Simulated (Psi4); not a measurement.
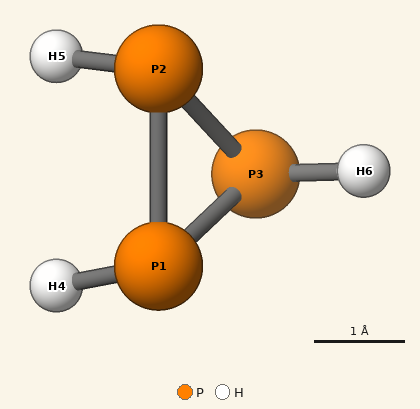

*The input geometry (ball-and-stick view, seen on its broad side; atoms are numbered from 1 in the order of the input).*

Field calculation, with input and output: P3H3

The run: field calculation of P3H3 (cyclo-(PH)3). Method and program: FNO-CISD/heavy-aug-cc-pVDZ, RHF, in an applied electric field (Psi4 1.11).

The geometry comes from this level: GFN2-xTB.

The program's output:
```
=> Loading Basis Set <=

    Name: HEAVY-AUG-CC-PVDZ
    Role: ORBITAL
    Keyword: BASIS

         ---------------------------------------------------------
                                   SCF
                              RHF Reference
                        1 Threads,   1525 MiB Core
         ---------------------------------------------------------

  ==> Geometry <==

    Molecular point group: c1
    Full point group: C1

    Geometry (in Angstrom), charge = 0, multiplicity = 1:

       Center              X                  Y                   Z               Mass
    ------------   -----------------  -----------------  -----------------  -----------------
         P            1.079820000000    -0.436260000000     0.558450000000    30.973761998420
         P           -0.155940000000     1.281560000000    -0.039180000000    30.973761998420
         P           -0.438170000000    -0.654020000000    -0.974030000000    30.973761998420
         H            0.251790000000    -0.903660000000     1.587250000000     1.007825032230
         H           -1.185550000000     1.094390000000     0.892150000000     1.007825032230
         H            0.448060000000    -0.382020000000    -2.024650000000     1.007825032230

  Running in c1 symmetry.

  Rotational constants: A =      0.19814  B =      0.19091  C =      0.11009 [cm^-1]
  Rotational constants: A =   5940.16860  B =   5723.19185  C =   3300.31727 [MHz]
  Nuclear repulsion =  199.107491337381020

  Charge       = 0
  Multiplicity = 1
  Electrons    = 48
  Nalpha       = 24
  Nbeta        = 24

  ==> Algorithm <==

  SCF Algorithm Type is PK.
  DIIS enabled.
  MOM disabled.
  Fractional occupation disabled.
  Guess Type is SAD.
  Energy threshold   = 1.00e-08
  Density threshold  = 1.00e-08
  Integral threshold = 1.00e-12

  ==> Primary Basis <==

  Basis Set: HEAVY-AUG-CC-PVDZ
    Blend: HEAVY-AUG-CC-PVDZ
    Number of shells: 42
    Number of basis functions: 96
    Number of Cartesian functions: 102
    Spherical Harmonics?: true
    Max angular momentum: 2

  ==> Integral Setup <==

  Using in-core PK algorithm.
   Calculation information:
      Number of atoms:                   6
      Number of AO shells:              42
      Number of primitives:            174
      Number of atomic orbitals:       102
      Number of basis functions:        96

      Integral cutoff                 1.00e-12
      Number of threads:                 1

  Performing in-core PK
  Using 21682992 doubles for integral storage.
  We computed 408078 shell quartets total.
  Whereas there are 408156 unique shell quartets.

  ==> DiskJK: Disk-Based J/K Matrices <==

    J tasked:                  Yes
    K tasked:                  Yes
    wK tasked:                  No
    Memory [MiB]:             1144
    Schwarz Cutoff:          1E-12

  Perturbing V by -0.005000 mu(x).
  Minimum eigenvalue in the overlap matrix is 9.8414855990E-04.
  Reciprocal condition number of the overlap matrix is 1.4262040539E-04.
    Using symmetric orthogonalization.

  ==> Pre-Iterations <==

  SCF Guess: Superposition of Atomic Densities via on-the-fly atomic UHF (no occupation information).

   -------------------------
    Irrep   Nso     Nmo
   -------------------------
     A         96      96
   -------------------------
    Total      96      96
   -------------------------

  ==> Iterations <==

                        Total Energy        Delta E     RMS |[F,P]|

   @RHF iter SAD: -1023.85298845156785   -1.02385e+03   0.00000e+00
   @RHF iter   1: -1023.92587700047090   -7.28885e-02   1.82201e-03 ADIIS/DIIS
   @RHF iter   2: -1023.95850890055408   -3.26319e-02   5.23863e-04 ADIIS/DIIS
   @RHF iter   3: -1023.96183938471950   -3.33048e-03   2.00693e-04 ADIIS/DIIS
   @RHF iter   4: -1023.96239556086289   -5.56176e-04   6.11986e-05 DIIS
   @RHF iter   5: -1023.96245321076549   -5.76499e-05   1.69465e-05 DIIS
   @RHF iter   6: -1023.96245997566075   -6.76490e-06   5.62215e-06 DIIS
   @RHF iter   7: -1023.96246060595445   -6.30294e-07   2.33830e-06 DIIS
   @RHF iter   8: -1023.96246073486441   -1.28910e-07   4.53128e-07 DIIS
   @RHF iter   9: -1023.96246074016165   -5.29724e-09   1.21591e-07 DIIS
   @RHF iter  10: -1023.96246074038379   -2.22144e-10   3.47955e-08 DIIS
   @RHF iter  11: -1023.96246074041051   -2.67164e-11   1.19735e-08 DIIS
   @RHF iter  12: -1023.96246074041380   -3.29692e-12   4.19006e-09 DIIS
  Energy and wave function converged.

  ==> Post-Iterations <==

    Orbital Energies [Eh]
    ---------------------

    Doubly Occupied:

       1A    -79.966088     2A    -79.965459     3A    -79.965286
       4A     -7.508426     5A     -7.508096     6A     -7.507376
       7A     -5.401941     8A     -5.401521     9A     -5.400665
      10A     -5.400373    11A     -5.400213    12A     -5.400147
      13A     -5.400124    14A     -5.399172    15A     -5.399005
      16A     -0.991103    17A     -0.757386    18A     -0.755572
      19A     -0.553428    20A     -0.506612    21A     -0.447884
      22A     -0.386038    23A     -0.367463    24A     -0.354763

    Virtual:

      25A      0.042899    26A      0.045846    27A      0.074511
      28A      0.085762    29A      0.086954    30A      0.100188
      31A      0.110563    32A      0.111700    33A      0.112804
      34A      0.125688    35A      0.155464    36A      0.159591
      37A      0.172863    38A      0.185367    39A      0.208577
      40A      0.212521    41A      0.264803    42A      0.269489
      43A      0.271935    44A      0.302301    45A      0.307806
      46A      0.327765    47A      0.378229    48A      0.401203
      49A      0.404233    50A      0.437491    51A      0.440924
      52A      0.447616    53A      0.464889    54A      0.467007
      55A      0.475879    56A      0.482921    57A      0.517584
      58A      0.663796    59A      0.704626    60A      0.729953
      61A      0.756195    62A      0.773092    63A      0.786072
      64A      0.803442    65A      0.806968    66A      0.826096
      67A      0.832968    68A      0.853081    69A      0.857200
      70A      0.906497    71A      0.943494    72A      0.977390
      73A      0.984244    74A      0.990546    75A      1.011443
      76A      1.014395    77A      1.027095    78A      1.036977
      79A      1.056116    80A      1.057517    81A      1.065527
      82A      1.251249    83A      1.277936    84A      1.321408
      85A      1.364786    86A      1.452622    87A      1.475923
      88A      1.753779    89A      1.778785    90A      1.827613
      91A      1.953083    92A      2.055404    93A      2.081937
      94A      2.292294    95A      2.319817    96A      2.334887

    Final Occupation by Irrep:
              A
    DOCC [    24 ]
    NA   [    24 ]
    NB   [    24 ]

  @RHF Final Energy: -1023.96246074041380

   => Energetics <=

    Nuclear Repulsion Energy =            199.1074913373810205
    One-Electron Energy =               -1813.8516203083806886
    Two-Electron Energy =                 590.7816682305857512
    Total Energy =                      -1023.9624607404138033

Computation Completed

Properties will be evaluated at   0.000000,   0.000000,   0.000000 [a0]

Properties computed using the SCF density matrix

 Multipole Moments:

 ------------------------------------------------------------------------------------
     Multipole            Electronic (a.u.)      Nuclear  (a.u.)        Total (a.u.)
 ------------------------------------------------------------------------------------

 L = 1.  Multiply by 2.5417464519 to convert [e a0] to [Debye]
 Dipole X            :        -12.6828939           12.8500432            0.1671492
 Dipole Y            :         -5.1644315            5.0605165           -0.1039151
 Dipole Z            :         12.2389911          -12.0312248            0.2077663
 Magnitude           :                                                    0.2861888

 ------------------------------------------------------------------------------------

	total time  =         11 seconds =       0.18 minutes
 MINTS: Wrapper to libmints.

   Calculation information:
      Number of threads:                 1
      Number of atoms:                   6
      Number of AO shells:              42
      Number of SO shells:              42
      Number of primitives:            174
      Number of atomic orbitals:       102
      Number of basis functions:        96

      Number of irreps:                  1
      Integral cutoff                 1.00e-12
      Number of functions per irrep: [  96 ]

 OEINTS: Overlap, kinetic, potential, dipole, and quadrupole integrals
         stored in file 35.

      Computing two-electron integrals...done
      Computed 10650307 non-zero two-electron integrals.
        Stored in file 33.

        *******************************************************
        *                                                     *
        *               Frozen Natural Orbitals               *
        *                                                     *
        *******************************************************

        ==> Transform (OV|OV) integrals <==

	Presorting SO-basis two-electron integrals.
	Sorting File: SO Ints (nn|nn) nbuckets = 1
	Constructing frozen core operators
	Starting first half-transformation.
	Sorting half-transformed integrals.
	First half integral transformation complete.
	Starting second half-transformation.
	Two-electron integral transformation complete.

        ==> Build MP2 amplitudes, OPDM, and NOs <==

        OS MP2 correlation energy:            -0.284104504522
        SS MP2 correlation energy:            -0.088252219789
        MP2 correlation energy:               -0.372356724311
      * MP2 total energy:                  -1024.334817464725

        Cutoff for significant NO occupancy: 1.000e-06

        No. virtuals per irrep (original):  [  72 ]
        No. virtuals per irrep (truncated): [  72 ]

        Retaining 72 of 72 virtual orbitals.

	total time  =          2 seconds =       0.03 minutes

        ==> Transform all two-electron integrals <==

	Presorting SO-basis two-electron integrals.
	Sorting File: SO Ints (nn|nn) nbuckets = 1
	Constructing frozen core operators
	Starting first half-transformation.
	Sorting half-transformed integrals.
	First half integral transformation complete.
	Starting second half-transformation.
	Two-electron integral transformation complete.

	total time  =          2 seconds =       0.03 minutes

        **********************************************************
        *                                                        *
        *                   CCSD Integral Sort                   *
        *                                                        *
        **********************************************************

        CC integral sort will use                    316.15 mb

        Number of (ab|cd) temporary files:                2
        Number of (ab|ci) temporary files:                3
        Starting temporary file number:                 270

        Initial sort........done.

        Sort (IJ|KL)........done.
        Sort (IJ|KA) 1/2....done.
        Sort (IJ|KA) 2/2....done.
        Sort (IA|JB)........done.
        Sort (IJ|AB)........done.
        Sort (IA|BC) 1/3....done.
        Sort (IA|BC) 2/3....done.
        Sort (IA|BC) 3/3....done.
        Sort (AB|CD) 1/2....done.
        Sort (AB|CD) 2/2....done.

	total time  =          2 seconds =       0.03 minutes

        *******************************************************
        *                                                     *
        *                        CISD                         *
        *      Singles Doubles Configuration Interaction      *
        *                                                     *
        *                                                     *
        *******************************************************

  ==> Input parameters <==

        Freeze core orbitals?                 yes
        Use frozen natural orbitals?          yes
        r_convergence:                  1.000e-07
        e_convergence:                  1.000e-06
        Number of DIIS vectors:                 8
        Number of frozen core orbitals:        15
        Number of active occupied orbitals:     9
        Number of active virtual orbitals:     72
        Number of frozen virtual orbitals:      0

  ==> Memory <==

        available memory =                           1525.88 mb
        minimum memory requirements for QCISD =         9.71 mb
        (T) algorithm:                                  6.84 mb (low-memory)
        memory requirements for QCISD(T) =              6.84 mb

  ==> Define tiling <==

        v(ab,cd) diagrams will be evaluated in   1 blocks.
        v(ab,ci) diagrams will be evaluated in   1 blocks over ov2.
        v(ab,ci) diagrams will be evaluated in   1 blocks over ov.

  Allocate cpu memory (    62.40 mb).....done.
  Initialize cpu memory..................done.

  Begin CISD iterations

   Iter  DIIS          Energy       d(Energy)          |d(T)|     time
      0   0 1   -0.3723567243   -0.3723567243    0.3836239415        0
      1   1 1   -0.3442767485    0.0280799758    0.0648106594        0
      2   2 1   -0.3559957749   -0.0117190264    0.0124460285        0
      3   3 1   -0.3563865032   -0.0003907283    0.0042374517        0
      4   4 1   -0.3564458660   -0.0000593628    0.0010724138        0
      5   5 1   -0.3564491262   -0.0000032602    0.0002589960        0
      6   6 1   -0.3564493285   -0.0000002023    0.0000654923        1
      7   7 1   -0.3564493418   -0.0000000134    0.0000169366        0
      8   8 1   -0.3564493427   -0.0000000009    0.0000043807        0
      9   8 2   -0.3564493428   -0.0000000001    0.0000010469        0
     10   8 3   -0.3564493428   -0.0000000000    0.0000002644        0
     11   8 4   -0.3564493428   -0.0000000000    0.0000000652        0

  CISD iterations converged!

  CISD variational energy:      -0.356449342780
  CISD transition energy:       -0.356449340560

        OS MP2 FNO correction:                   0.000000000000
        SS MP2 FNO correction:                  -0.000000000000
        MP2 FNO correction:                      0.000000000000

        OS SCS-MP2 correlation energy:          -0.340925405427
        SS SCS-MP2 correlation energy:          -0.029417406596
        SCS-MP2 correlation energy:             -0.370342812023
      * SCS-MP2 total energy:                -1024.332803552437

        OS MP2 correlation energy:              -0.284104504522
        SS MP2 correlation energy:              -0.088252219789
        MP2 correlation energy:                 -0.372356724311
      * MP2 total energy:                    -1024.334817464725

        OS CISD correlation energy:             -0.284005195455
        SS CISD correlation energy:             -0.072444145105
        CISD correlation energy:                -0.356449342780
      * CISD total energy:                   -1024.318910083194

  Total time for CISD iterations:       0.85 s (user)
                                        0.50 s (system)
                                           1 s (total)

  Time per iteration:                   0.08 s (user)
                                        0.05 s (system)
                                        0.09 s (total)

	total time  =          1 seconds =       0.02 minutes
```

Standard output:
```
E = -1024.318910083
CISD CORRELATION ENERGY                            -0.3564493428
CISD OPPOSITE-SPIN CORRELATION ENERGY              -0.2840051955
CISD SAME-SPIN CORRELATION ENERGY                  -0.0724441451
CISD TOTAL ENERGY                               -1024.3189100832
CURRENT CORRELATION ENERGY                         -0.3564493428
CURRENT ENERGY                                  -1024.3189100832
CURRENT REFERENCE ENERGY                        -1023.9624607404
DD SOLVATION ENERGY                                 0.0000000000
HF KINETIC ENERGY                                1024.0200160209
HF POTENTIAL ENERGY                             -2047.9824767613
HF TOTAL ENERGY                                 -1023.9624607404
HF VIRIAL RATIO                                     1.9999437948
MP2 CORRELATION ENERGY                             -0.3723567243
MP2 DOUBLES ENERGY                                 -0.3723567243
MP2 OPPOSITE-SPIN CORRELATION ENERGY               -0.2841045045
MP2 SAME-SPIN CORRELATION ENERGY                   -0.0882522198
MP2 SINGLES ENERGY                                  0.0000000000
MP2 TOTAL ENERGY                                -1024.3348174647
NUCLEAR REPULSION ENERGY                          199.1074913374
ONE-ELECTRON ENERGY                             -1813.8516203084
PCM POLARIZATION ENERGY                             0.0000000000
PE ENERGY                                           0.0000000000
SCF ITERATION ENERGY                            -1023.9624607404
SCF ITERATIONS                                     12.0000000000
SCF TOTAL ENERGY                                -1023.9624607404
TWO-ELECTRON ENERGY                               590.7816682306
```

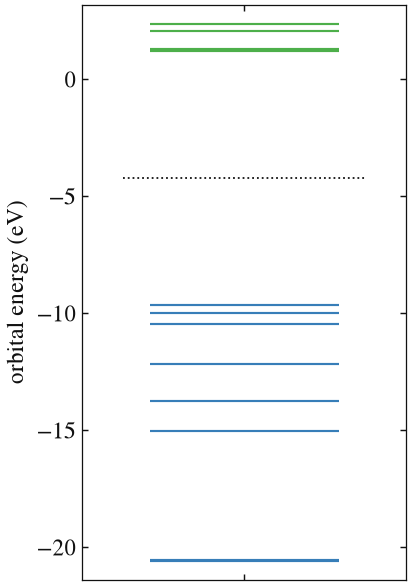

*Orbital energies near the frontier (SCF reference); the dotted line parts filled from empty levels, and levels within 0.02 eV of each other stand side by side.*

Highest filled −9.65 eV, lowest empty 1.17 eV, 10.82 eV apart.

This output came from the following input.

Input (calc.py):
```python
import psi4

psi4.set_memory('1600 MB')
psi4.set_num_threads(1)
psi4.core.set_output_file('psi4.out', False)

with open('h3p3.xyz') as f:
    atoms = ''.join(f.readlines()[2:])
geom = psi4.geometry('0 1\n' + atoms + 'symmetry c1\nno_reorient\nno_com')

psi4.set_options({
    'freeze_core': True,
    'perturb_h': True,
    'perturb_with': 'dipole',
    'perturb_dipole': [-0.005, -0.0, -0.0],
})

e = psi4.energy("fno-cisd/heavy-aug-cc-pVDZ", molecule=geom)
print('E =', round(e, 9))
for k, v in sorted(psi4.core.scalar_variables().items()):
    print(f'{k:45s} {v:18.10f}')
```

File h3p3.xyz:
```
6
H3P3
P      1.079820    -0.436260     0.558450
P     -0.155940     1.281560    -0.039180
P     -0.438170    -0.654020    -0.974030
H      0.251790    -0.903660     1.587250
H     -1.185550     1.094390     0.892150
H      0.448060    -0.382020    -2.024650
```

Run as:
```bash
python calc.py
```

Key numbers:

```json
{"quantity": "outcome", "value": "converged"}
{"quantity": "total energy", "value": "−1024.318910 hartree"}
{"quantity": "SCF energy", "value": "−1023.962461 hartree"}
{"quantity": "MP2 energy", "value": "−1024.334817 hartree"}
{"quantity": "correlation energy", "value": "−0.356449 hartree"}
{"quantity": "basis functions", "value": "96"}
{"quantity": "HOMO of the SCF reference", "value": "−9.65 eV"}
{"quantity": "LUMO of the SCF reference", "value": "1.17 eV"}
{"quantity": "hardware", "value": "1 thread of INTEL XEON PLATINUM @ 2.10GHz (Emerald Rapids), 24 GiB of memory available, shared host"}
{"quantity": "wall time", "value": "29 s"}
{"quantity": "peak memory", "value": "0.81 GiB"}
```
